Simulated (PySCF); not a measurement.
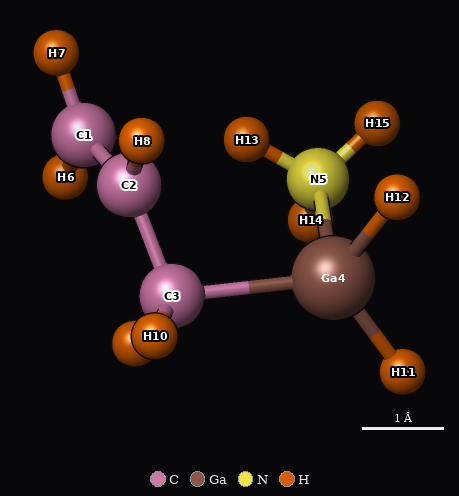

**Figure 1.** The input geometry (ball-and-stick view, seen at a tilt; atoms are numbered from 1 in the order of the input). Sticks mark near contacts. Bond lengths as drawn: C–C 1.33 to 1.48 Å, C–Ga 2.05 Å, C–H 1.08 to 1.10 Å, Ga–H 1.55 Å, Ga–N 2.14 Å and H–N 1.02 to 1.03 Å.

## NMR shielding calculation, with input and output: C3H10GaN

- system: C3H10GaN, SMILES C=C[CH2][GaH2-][NH3+]
- method: GIAO LC-wPBE/pcSseg-1 NMR shielding, non-relativistic, gas phase (PySCF 2.14.0)

The geometry comes from this level: GFN2-xTB. It belongs to a series of runs on one base structure; here: LC-wPBE/pcSseg-1; guess vsap; conv 1e-08. Figures and captions count atoms from 1; the log counts them from 0 in places.

**The input**
```
{"job": {"kind": "nmr", "xc": "LC-wPBE", "basis": "pcSseg-1", "pop": false, "scf": {"guess": "vsap", "conv": 1e-08}}, "charge": 0, "multiplicity": 1}
C      1.278779     1.435865    -0.399637
C      1.150006     0.194196    -0.862211
C      1.062821    -1.025975    -0.029669
Ga    -0.943652    -1.402351     0.121891
N     -1.496525     0.551620     0.799438
H      1.451010     1.635542     0.649276
H      1.303906     2.290148    -1.056537
H      1.033608     0.042920    -1.930844
H      1.496939    -0.860175     0.964182
H      1.607858    -1.848628    -0.503495
H     -1.519567    -2.279610     1.267468
H     -1.796698    -1.421603    -1.177683
H     -0.778142     1.144560     0.358760
H     -1.442238     0.684963     1.807651
H     -2.412520     0.866518     0.487463
```

The first line tells a small driver script what to run in PySCF; the rest is the geometry in Å.

Run on 1 CPU thread, shared host.

Launched with:
```bash
OMP_NUM_THREADS=1 python <driver script> task.json out
```

**What the program printed**
```
final grid: 111632 points
cycle   1  E = -2098.2212161006  dE = -4.091e-01  |g| = 2.135e+00  |ddm| = 3.991e+00
cycle   2  E = -2098.4372235258  dE = -2.160e-01  |g| = 2.172e+00  |ddm| = 3.115e+00
cycle   3  E = -2099.3485244853  dE = -9.113e-01  |g| = 2.042e-01  |ddm| = 1.164e+00
cycle   4  E = -2099.3566502014  dE = -8.126e-03  |g| = 1.209e-01  |ddm| = 2.284e-01
cycle   5  E = -2099.3591254675  dE = -2.475e-03  |g| = 2.185e-02  |ddm| = 9.116e-02
cycle   6  E = -2099.3592256038  dE = -1.001e-04  |g| = 9.105e-03  |ddm| = 2.985e-02
cycle   7  E = -2099.3592520731  dE = -2.647e-05  |g| = 2.057e-03  |ddm| = 1.594e-02
cycle   8  E = -2099.3592541776  dE = -2.104e-06  |g| = 1.104e-03  |ddm| = 4.388e-03
cycle   9  E = -2099.3592547718  dE = -5.942e-07  |g| = 2.532e-04  |ddm| = 1.755e-03
cycle  10  E = -2099.3592548383  dE = -6.652e-08  |g| = 9.526e-05  |ddm| = 5.911e-04
cycle  11  E = -2099.3592548434  dE = -5.045e-09  |g| = 2.723e-05  |ddm| = 2.055e-04
converged SCF energy = -2099.3592548434

GIAO shielding tensors (ppm)
atom      isotropic    diamagn.    paramagn.     s11        s22        s33       span
  0 C       80.391     257.186    -176.795    -29.949    108.751    162.371    192.321
  1 C       24.592     257.433    -232.840   -111.598     16.229    169.145    280.743
  2 C      168.404     251.789     -83.385    149.375    164.464    191.373     41.999
  3 Ga    1501.197    2636.482   -1135.285   1456.481   1504.034   1543.078     86.597
  4 N      250.893     318.404     -67.511    225.028    258.234    269.415     44.387
  5 H       27.067      32.848      -5.781     22.993     26.243     31.964      8.971
  6 H       26.846      30.927      -4.081     23.494     25.789     31.254      7.759
  7 H       24.806      31.992      -7.186     21.676     24.954     27.789      6.114
  8 H       30.160      31.991      -1.831     26.555     27.919     36.006      9.451
  9 H       29.911      30.189      -0.277     25.718     26.984     37.033     11.315
 10 H       27.564      28.643      -1.079     21.167     22.794     38.732     17.564
 11 H       27.946      29.392      -1.446     21.621     23.223     38.995     17.374
 12 H       27.504      32.009      -4.505     17.917     23.510     41.084     23.167
 13 H       30.493      30.727      -0.233     24.215     25.236     42.029     17.814
 14 H       30.224      29.958       0.266     23.305     25.131     42.235     18.930
```

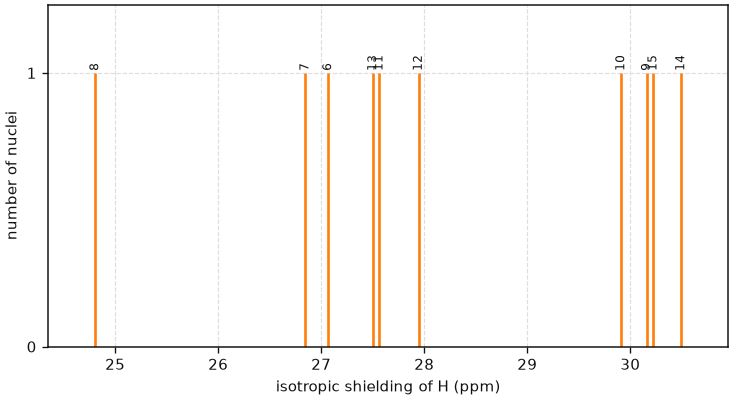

**Figure 2.** Isotropic shieldings of the hydrogen nuclei in this fixed geometry, labelled by atom number; shielding grows to the right, so chemical shift grows to the left. The least shielded is H8 (24.8 ppm), the most shielded H14 (30.5 ppm).

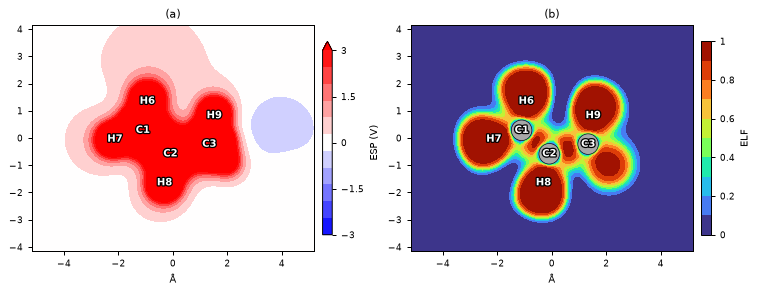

**Figure 3.** (a) molecular electrostatic potential; (b) ELF on the plane of atoms C2, C1 and H6. Grey discs, where drawn, cover atomic cores. C–C (1.33 Å): the ELF peaks at about 0.95 between the atoms; a double or triple bond. C–C (1.48 Å): the ELF peaks at about 0.95 between the atoms, as expected for localised, shared-pair bonding.

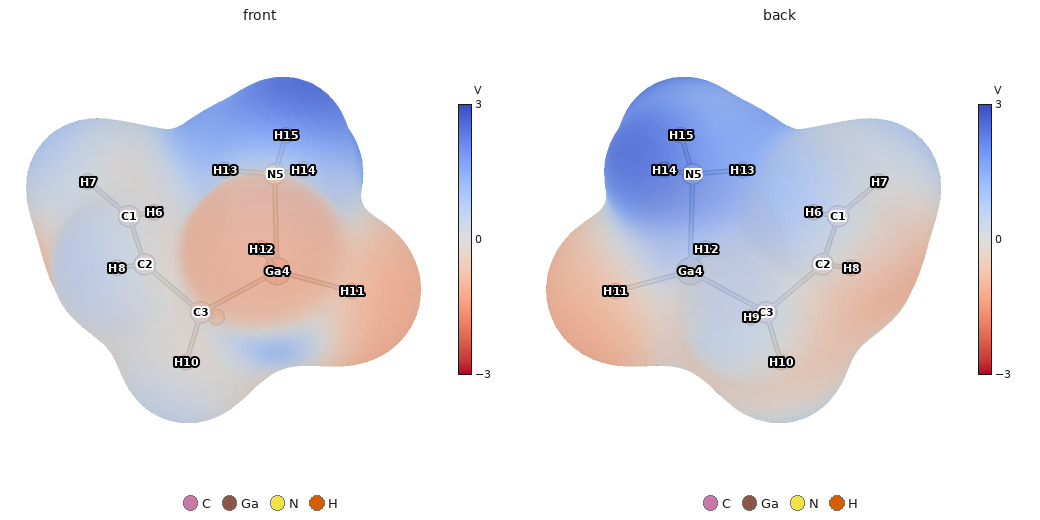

**Figure 4.** The molecular electrostatic potential painted on the density surface at 0.002 e/bohr³, seen at a tilt and from behind; red is negative and blue positive. Its dipole moment is 3.85 D.

**Key numbers**

```tsv
quantity	value
outcome	converged
total energy	−2099.359255 hartree
HOMO	−9.10 eV
LUMO	2.43 eV
dipole moment	3.85 D
isotropic shielding, C	24.6 to 168.4 ppm
isotropic shielding, Ga	1501.2 ppm
isotropic shielding, N	250.9 ppm
isotropic shielding, H	24.8 to 30.5 ppm
wall time	38 s
peak memory	0.73 GiB
```

Settings chosen away from the usual ones: LC-wPBE/pcSseg-1; guess vsap; conv 1e-08. Spin–orbit coupling is left out, which matters for the heavy atoms.

Hardware used: one thread of Intel Xeon Platinum 8488C. The machine was shared with other jobs.
